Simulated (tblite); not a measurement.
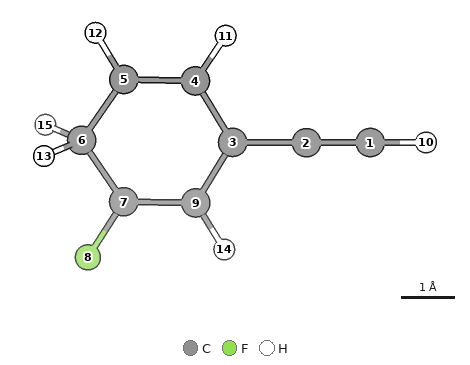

**Figure 1.** The structure as given in the input (ball-and-stick view, seen at a tilt; atoms are numbered from 1 in the order of the input).

## Frequency calculation of C8H6F (charge +1)

The run: frequency calculation of C8H6F, charge +1, SMILES C#CC1=CC(=[F+])CC=C1. Method and program: GFN2-xTB harmonic vibrations, gas phase (tblite 0.8.0).

## The input
```
{"job": {"kind": "ir", "xc": "GFN2-xTB", "basis": "xTB"}, "charge": 1, "multiplicity": 1}
C      3.300610    -0.552092     0.296126
C      2.114070    -0.368121     0.169532
C      0.743282    -0.145636     0.018843
C      0.287646     1.091535    -0.513603
C     -1.037733     1.328752    -0.667406
C     -2.054262     0.336038    -0.298888
C     -1.508625    -0.914512     0.241943
F     -2.384407    -1.830114     0.583196
C     -0.173120    -1.147630     0.395162
H      4.335976    -0.715397     0.407797
H      1.022879     1.833014    -0.788388
H     -1.384964     2.269135    -1.070682
H     -2.774265     0.770665     0.415439
H      0.178885    -2.085969     0.798768
H     -2.706474     0.116556    -1.161138
```

The first line tells a small driver script what to run in tblite; the rest is the geometry in Å.

Run on 1 CPU thread, shared host.

Run as:
```bash
OMP_NUM_THREADS=1 python <driver script> task.json out
```

## Output
```
mode    cm-1     km/mol
  1     105.6      6.10
  2     128.3      1.01
  3     164.2     11.22
  4     267.8      0.22
  5     356.1     13.21
  6     362.8      7.92
  7     428.3      1.44
  8     450.3     11.49
  9     482.0     11.73
 10     488.9      1.45
 11     594.3     21.54
 12     683.6     12.38
 13     692.0      0.84
 14     693.3     20.52
 15     765.3     60.28
 16     845.6      1.55
 17     887.7     32.23
 18     928.0     40.40
 19     930.1      2.30
 20     946.9      7.46
 21    1007.8      2.33
 22    1025.1     16.71
 23    1133.7     52.75
 24    1171.9      6.67
 25    1217.6     26.73
 26    1247.8     92.80
 27    1271.6    260.31
 28    1356.7     56.19
 29    1396.6     15.63
 30    1427.3    111.19
 31    1498.1    252.08
 32    1600.4    494.21
 33    2203.7    353.19
 34    2834.2     40.29
 35    2892.4     65.55
 36    3088.6      6.99
 37    3101.5      8.33
 38    3106.7      4.36
 39    3343.7    101.66
ZPE 281.880  H(298)-E 305.596  G(298)-E 196.514 kJ/mol  S 365.86 J/(mol K)
```

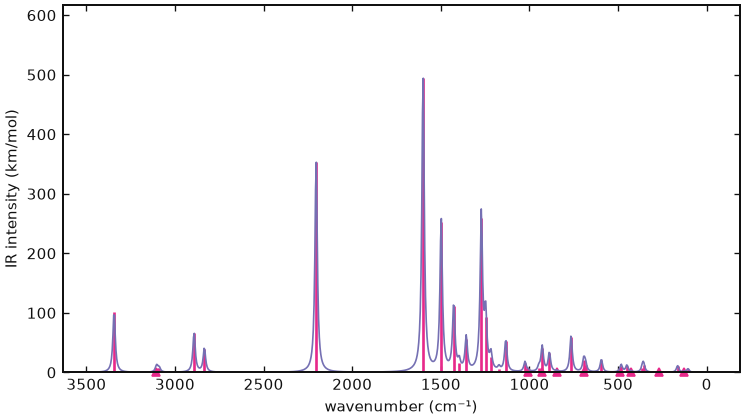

**Figure 2.** Harmonic infrared spectrum, unscaled: sticks (degenerate modes added up, dark ones marked on the axis) with a Lorentzian envelope of 16 cm⁻¹ full width, scaled to the tallest stick. 39 modes from 106 to 3344 cm⁻¹, none imaginary. The strongest line is at 1600 cm⁻¹ (494 km/mol).

## Results in brief

- outcome: converged
- total energy: −663.1255 eV
- zero-point energy: 67.3710 kcal/mol
- wall time: 0.53 s
- peak memory: 0.41 GiB

Hardware used: one thread of Arm Neoverse V1. The machine was shared with other jobs.
